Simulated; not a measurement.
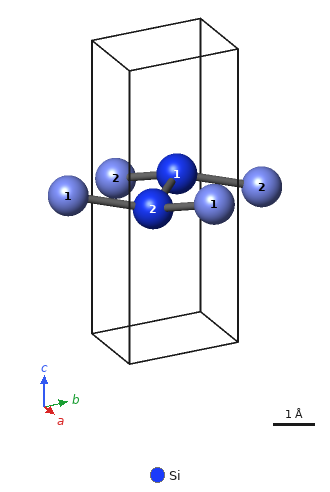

**Figure 1.** The input geometry (ball-and-stick view of the cell of the calculation, with the vacuum cut short, seen slightly off an axis; neighbours outside the cell are drawn fainter; atoms are numbered from 1 in the order of the input). An atom can appear more than once, as a periodic image. Near neighbours in the periodic cell (some may lie outside the picture): Si has 3 Si at 2.22 Å.

## Si: geometry relaxation (part 1 of 2)

System: Si (slab, 2 atoms in the cell).
Method: DFT LDA, scalar-relativistic, plane waves, PAW, PAW set soft_1, no spin polarisation.

Figures and captions count atoms from 1; the log counts them from 0 in places.

Input file
```yaml
crystal:
  lattice:
    - [3.7674649302, 0.0, 0.0]
    - [-1.8837324651, 3.2627203374, 0.0]
    - [0.0, 0.0, 28.0]
  atoms:
    - { symbol: Si, position: [0.3333333333, 0.6666666667, 0.5079285714] }
    - { symbol: Si, position: [0.6666666667, 0.3333333333, 0.4920714286] }
  periodic: [true, true, false]
basis:
  ecutwfc: 420
kpoints:
  mp_grid: { grid: [15, 15, 1] }
hamiltonian:
  xc: lda
  pseudopotentials: { kind: paw, paw: { folder: soft_1 } }
scf:
  occupations: { method: gaussian, width: 0.1 }
output:
  forces: true
  stress: true
  eigenvalues: true
relax:
  adjacent_minimum: "off"
  f_tol: 0.005
  max_steps: 80
  cell: { stress_2d_tol: 0.02 }
```

Run on 1 thread of Arm Neoverse V1, 24 GiB of memory available, shared host.

Launched with:
```bash
dft run input.yaml --threads 1 --pin off --max-ram 3072MiB --backend cpu --events-out ev --progress --plain --runs-dir out
```

Output
```
Warning: [file] the record states the generating functional pbe (its physics header spells it `PBE`), which answers neither for hamiltonian.xc's functional nor for the lda family's — results may be inconsistent (PPs are generated against a specific XC)
Engine: dft, aarch64-unknown-linux-gnu
Pseudopotentials: kind: paw
Pseudopotential: Si, paw, valence charge 4, recommended cutoff 420 eV (normal), [file]
Functional definition: SPW92
  exchange = slater_x
  correlation = pw_c
Crystal: 2 atoms, lattice volume = 344.181 Å³
Basis set: ecut = 420 eV, 6777 PW (Γ)
Bands: 8, of which v1, the nominal top of the filled ones, is band 4 counted from 1 (3 counted from 0)
Symmetry: 12 space group operations
Space group: P-3m1 (ITA 164), of the structure as read, at distance tolerance 7.0e-5 Å
k-points: 27 of 225
Non-local potential: Si, projectors of the file, l = 0: 2, l = 1: 2, l = 2: 1
PAW form: soft (Blöchl's): semilocal exchange-correlation on the pseudo side does not see the compensation charge
PAW frozen core: Si, regenerated for the run's functional, and the local potential with it (the file was generated under x = pbe(κ = 0.804, μ = 0.2195149727645171), c = pbe(β = 0.06672455060314922))
PAW one-centre angular grid: Si, 110 points (default); XC on 64 Gauss nodes
Initial density: superposition of atomic densities (neutral atoms: chi_scale 0, normalization atom)
Initial wavefunctions: pseudopotential atomic-orbital guess
Functional: x = slater, c = lda
SCF iter   1: F=—  HF=-1216.239657 eV  |F-HF|=—  |Δ(HF+E_count)|=         —  Δρ=1.69e-2  dr2=1.18e0  ethr=3.10e-3  ⟨swp⟩=13.8  Hψ=3514  notcnv=0
preconditioner: auto → LDOS  [metal: Δε(μ)=0.000 eV  Ē_g=8.898 eV  σ=0.100 eV  W_gap=0.00  n_scr=12 (ndim 8)  ℏωp=5.6 eV  f_vac=0.774  D(μ)=0.20/eV (n_scr^D=2)  β→1.0]
SCF iter   2: F=—  HF=-1215.872934 eV  |F-HF|=—  |Δ(HF+E_count)|=   3.67e-1  Δρ=5.88e-3  dr2=2.23e-1  ethr=3.10e-3  ⟨swp⟩=4.8  Hψ=876  notcnv=0
SCF iter   3: F=—  HF=-1215.777167 eV  |F-HF|=—  |Δ(HF+E_count)|=   9.58e-2  Δρ=4.65e-4  dr2=1.45e-3  ethr=2.79e-3  ⟨swp⟩=4.0  Hψ=746  notcnv=0
SCF iter   4: F=—  HF=-1215.776439 eV  |F-HF|=—  |Δ(HF+E_count)|=   7.28e-4  Δρ=8.62e-5  dr2=1.73e-5  ethr=1.81e-5  ⟨swp⟩=3.3  Hψ=479  notcnv=0
SCF iter   5: F=—  HF=-1215.776458 eV  |F-HF|=—  |Δ(HF+E_count)|=   1.87e-5  Δρ=7.97e-6  dr2=1.87e-7  ethr=2.17e-7  ⟨swp⟩=3.2  Hψ=416  notcnv=0
iter 6 did not close the SCF: its close was put off until two iterations running show no level that it waits for move by more than its bar (scf_convergence_deferred on its scf_iter line)
SCF iter   6: F=-1215.776458 eV  HF=-1215.776458 eV  |F-HF|=2.62e-8  |Δ(HF+E_count)|=   3.72e-7  Δρ=2.46e-6  dr2=1.68e-8  ethr=1.25e-9  ⟨swp⟩=14.5  Hψ=2015  notcnv=0
SCF iter   7: F=-1215.776458 eV  HF=-1215.776458 eV  |F-HF|=6.77e-10  |Δ(HF+E_count)|=   2.73e-8  Δρ=1.60e-7  dr2=8.14e-11  ethr=2.10e-10  ⟨swp⟩=3.8  Hψ=874  notcnv=0
SCF 1 converged in 7 iterations: F = -1215.776458 eV  dr2 = 8.14e-11
  greatest PAW one-centre occupation: 0.650 electrons in one spin orbital (limit 2), on the Si atom at site 1 (counted from 0), in its partial waves of l = 0
relax step   1: F+E_penalty+E_count = -1215.77645845 eV  Δ(F+E_penalty+E_count) = +0.000e0 eV  max|allowed force component| = 1.269e-1 eV/Å  Δτ_max = 0.0000 Å  P = +1.789 N/m  Ω = 344.181 Å³  fix = [c, alpha, beta]  reactions: c +0.000 N/m  (7 SCF iters, dr2 threshold 1.00e-7 eV, accepted)
Crystal: 2 atoms, lattice volume = 350.305 Å³
Basis set: ecut = 420 eV, 6873 PW (Γ)
Initial density: handed on by an earlier stage of this run
Initial wavefunctions: those handed on with the density
iter 1 solved again at ethr=3.03e-5 eV; its pass at ethr=3.10e-3 eV (dr2=2.43e-3 eV) is discarded
SCF iter   1: F=—  HF=-1215.794118 eV  |F-HF|=—  |Δ(HF+E_count)|=         —  Δρ=6.22e-4  dr2=2.85e-3  ethr=3.03e-5  ⟨swp⟩=2.7  Hψ=2508  notcnv=0
preconditioner: auto → LDOS  [metal: Δε(μ)=0.000 eV  Ē_g=8.501 eV  σ=0.100 eV  W_gap=0.00  n_scr=12 (ndim 8)  ℏωp=5.6 eV  f_vac=0.793  D(μ)=0.20/eV (n_scr^D=2)  β→1.0]
SCF iter   2: F=—  HF=-1215.793095 eV  |F-HF|=—  |Δ(HF+E_count)|=   1.02e-3  Δρ=3.24e-4  dr2=7.43e-4  ethr=3.03e-5  ⟨swp⟩=2.4  Hψ=352  notcnv=0
SCF iter   3: F=—  HF=-1215.792793 eV  |F-HF|=—  |Δ(HF+E_count)|=   3.02e-4  Δρ=1.26e-5  dr2=8.38e-7  ethr=9.29e-6  ⟨swp⟩=2.5  Hψ=346  notcnv=0
SCF iter   4: F=—  HF=-1215.792808 eV  |F-HF|=—  |Δ(HF+E_count)|=   1.54e-5  Δρ=4.56e-6  dr2=9.26e-8  ethr=2.50e-9  ⟨swp⟩=15.8  Hψ=2082  notcnv=0
iter 5 did not close the SCF: its close was put off until two iterations running show no level that it waits for move by more than its bar (scf_convergence_deferred on its scf_iter line)
SCF iter   5: F=-1215.792808 eV  HF=-1215.792808 eV  |F-HF|=3.02e-9  |Δ(HF+E_count)|=   1.26e-8  Δρ=1.41e-6  dr2=6.97e-9  ethr=1.16e-9  ⟨swp⟩=4.1  Hψ=908  notcnv=0
SCF iter   6: F=-1215.792808 eV  HF=-1215.792808 eV  |F-HF|=1.28e-10  |Δ(HF+E_count)|=   3.95e-9  Δρ=2.87e-7  dr2=3.59e-10  ethr=8.71e-11  ⟨swp⟩=2.5  Hψ=707  notcnv=0
SCF 2 converged in 6 iterations: F = -1215.792808 eV  dr2 = 3.59e-10
  greatest PAW one-centre occupation: 0.647 electrons in one spin orbital (limit 2), on the Si atom at site 1 (counted from 0), in its partial waves of l = 0
relax step   2: F+E_penalty+E_count = -1215.79280815 eV  Δ(F+E_penalty+E_count) = -1.635e-2 eV  max|allowed force component| = 5.703e-2 eV/Å  Δτ_max = 0.0039 Å  P = +0.729 N/m  Ω = 350.305 Å³  energy of the carried Pulay correction = -2.336e-5 eV  fix = [c, alpha, beta]  reactions: c +0.000 N/m  (6 SCF iters, dr2 threshold 2.00e-7 eV, accepted)
Crystal: 2 atoms, lattice volume = 354.502 Å³
Basis set: ecut = 420 eV, 6945 PW (Γ)
iter 1 solved again at ethr=1.27e-5 eV; its pass at ethr=3.10e-3 eV (dr2=1.02e-3 eV) is discarded
SCF iter   1: F=—  HF=-1215.796848 eV  |F-HF|=—  |Δ(HF+E_count)|=         —  Δρ=4.15e-4  dr2=1.24e-3  ethr=1.27e-5  ⟨swp⟩=2.7  Hψ=2553  notcnv=0
preconditioner: auto → LDOS  [metal: Δε(μ)=0.000 eV  Ē_g=8.461 eV  σ=0.100 eV  W_gap=0.00  n_scr=12 (ndim 8)  ℏωp=5.6 eV  f_vac=0.792  D(μ)=0.20/eV (n_scr^D=2)  β→1.0]
SCF iter   2: F=—  HF=-1215.796398 eV  |F-HF|=—  |Δ(HF+E_count)|=   4.50e-4  Δρ=2.11e-4  dr2=3.19e-4  ethr=1.27e-5  ⟨swp⟩=2.4  Hψ=352  notcnv=0
SCF iter   3: F=—  HF=-1215.796272 eV  |F-HF|=—  |Δ(HF+E_count)|=   1.26e-4  Δρ=7.88e-6  dr2=3.36e-7  ethr=3.98e-6  ⟨swp⟩=2.4  Hψ=336  notcnv=0
SCF iter   4: F=—  HF=-1215.796288 eV  |F-HF|=—  |Δ(HF+E_count)|=   1.60e-5  Δρ=2.80e-6  dr2=3.17e-8  ethr=2.50e-9  ⟨swp⟩=14.4  Hψ=1905  notcnv=0
iter 5 did not close the SCF: its close was put off until two iterations running show no level that it waits for move by more than its bar (scf_convergence_deferred on its scf_iter line)
SCF iter   5: F=-1215.796288 eV  HF=-1215.796288 eV  |F-HF|=1.24e-9  |Δ(HF+E_count)|=   1.15e-8  Δρ=8.29e-7  dr2=2.17e-9  ethr=3.96e-10  ⟨swp⟩=3.1  Hψ=793  notcnv=0
SCF iter   6: F=-1215.796288 eV  HF=-1215.796288 eV  |F-HF|=3.50e-11  |Δ(HF+E_count)|=   1.47e-9  Δρ=1.65e-7  dr2=1.12e-10  ethr=2.72e-11  ⟨swp⟩=2.3  Hψ=680  notcnv=0
SCF 3 converged in 6 iterations: F = -1215.796288 eV  dr2 = 1.12e-10
  greatest PAW one-centre occupation: 0.646 electrons in one spin orbital (limit 2), on the Si atom at site 1 (counted from 0), in its partial waves of l = 0
relax step   3: F+E_penalty+E_count = -1215.79628813 eV  Δ(F+E_penalty+E_count) = -3.480e-3 eV  max|allowed force component| = 1.267e-2 eV/Å  Δτ_max = 0.0013 Å  P = +0.046 N/m  Ω = 354.502 Å³  energy of the carried Pulay correction = -3.913e-5 eV  fix = [c, alpha, beta]  reactions: c +0.000 N/m  (6 SCF iters, dr2 threshold 2.00e-7 eV, accepted)
Crystal: 2 atoms, lattice volume = 354.278 Å³
iter 1 solved again at ethr=2.54e-7 eV; its pass at ethr=3.10e-3 eV (dr2=2.03e-5 eV) is discarded
SCF iter   1: F=—  HF=-1215.796313 eV  |F-HF|=—  |Δ(HF+E_count)|=         —  Δρ=5.97e-5  dr2=2.05e-5  ethr=2.54e-7  ⟨swp⟩=4.7  Hψ=2681  notcnv=0
preconditioner: auto → LDOS  [metal: Δε(μ)=0.000 eV  Ē_g=8.472 eV  σ=0.100 eV  W_gap=0.00  n_scr=12 (ndim 8)  ℏωp=5.6 eV  f_vac=0.791  D(μ)=0.20/eV (n_scr^D=2)  β→1.0]
SCF iter   2: F=—  HF=-1215.796307 eV  |F-HF|=—  |Δ(HF+E_count)|=   6.20e-6  Δρ=1.85e-5  dr2=2.51e-6  ethr=2.54e-7  ⟨swp⟩=2.4  Hψ=317  notcnv=0
SCF iter   3: F=—  HF=-1215.796322 eV  |F-HF|=—  |Δ(HF+E_count)|=   1.55e-5  Δρ=2.84e-6  dr2=6.83e-8  ethr=3.14e-8  ⟨swp⟩=2.9  Hψ=357  notcnv=0
SCF iter   4: F=-1215.796322 eV  HF=-1215.796322 eV  |F-HF|=3.88e-9  |Δ(HF+E_count)|=   1.77e-8  Δρ=2.89e-7  dr2=3.75e-10  ethr=1.25e-10  ⟨swp⟩=11.5  Hψ=1579  notcnv=0
SCF 4 converged in 4 iterations: F = -1215.796322 eV  dr2 = 3.75e-10
relax step   4: F+E_penalty+E_count = -1215.79632219 eV  Δ(F+E_penalty+E_count) = -3.406e-5 eV  max|allowed force component| = 2.607e-3 eV/Å  Δτ_max = 0.0051 Å  P = +0.031 N/m  Ω = 354.278 Å³  energy of the carried Pulay correction = -3.829e-5 eV  fix = [c, alpha, beta]  reactions: c +0.000 N/m  (4 SCF iters, dr2 threshold 1.00e-8 eV, accepted)
Crystal: 2 atoms, lattice volume = 354.572 Å³
iter 1 solved again at ethr=9.62e-8 eV; its pass at ethr=3.10e-3 eV (dr2=7.70e-6 eV) is discarded
SCF iter   1: F=—  HF=-1215.796324 eV  |F-HF|=—  |Δ(HF+E_count)|=         —  Δρ=3.07e-5  dr2=8.56e-6  ethr=9.62e-8  ⟨swp⟩=4.0  Hψ=2623  notcnv=0
preconditioner: auto → LDOS  [metal: Δε(μ)=0.000 eV  Ē_g=8.469 eV  σ=0.100 eV  W_gap=0.00  n_scr=12 (ndim 8)  ℏωp=5.6 eV  f_vac=0.791  D(μ)=0.20/eV (n_scr^D=2)  β→1.0]
SCF iter   2: F=—  HF=-1215.796320 eV  |F-HF|=—  |Δ(HF+E_count)|=   4.03e-6  Δρ=1.65e-5  dr2=1.99e-6  ethr=9.62e-8  ⟨swp⟩=2.0  Hψ=328  notcnv=0
SCF iter   3: F=—  HF=-1215.796336 eV  |F-HF|=—  |Δ(HF+E_count)|=   1.55e-5  Δρ=1.15e-6  dr2=6.39e-9  ethr=2.49e-8  ⟨swp⟩=3.0  Hψ=376  notcnv=0
SCF iter   4: F=-1215.796336 eV  HF=-1215.796336 eV  |F-HF|=6.78e-10  |Δ(HF+E_count)|=   1.95e-8  Δρ=2.69e-7  dr2=2.60e-10  ethr=2.75e-11  ⟨swp⟩=10.9  Hψ=1548  notcnv=0
SCF 5 converged in 4 iterations: F = -1215.796336 eV  dr2 = 2.60e-10
relax step   5: F+E_penalty+E_count = -1215.79633573 eV  Δ(F+E_penalty+E_count) = -1.354e-5 eV  max|allowed force component| = 1.568e-4 eV/Å  Δτ_max = 0.0017 Å  P = +0.001 N/m  Ω = 354.572 Å³  energy of the carried Pulay correction = -3.939e-5 eV  fix = [c, alpha, beta]  reactions: c +0.000 N/m  (4 SCF iters, dr2 threshold 2.20e-9 eV, accepted)
Initial wavefunctions: pseudopotential atomic-orbital guess (no wavefunctions were taken with the density)
iter 1 solved again at ethr=8.02e-7 eV; its pass at ethr=3.10e-3 eV (dr2=6.42e-5 eV) is discarded
```

The LDA cell relaxation behind this (2 atoms in its input) needed 35 s of wall time on one thread of Arm Neoverse V1. The machine was shared with other jobs. The program was a development build.
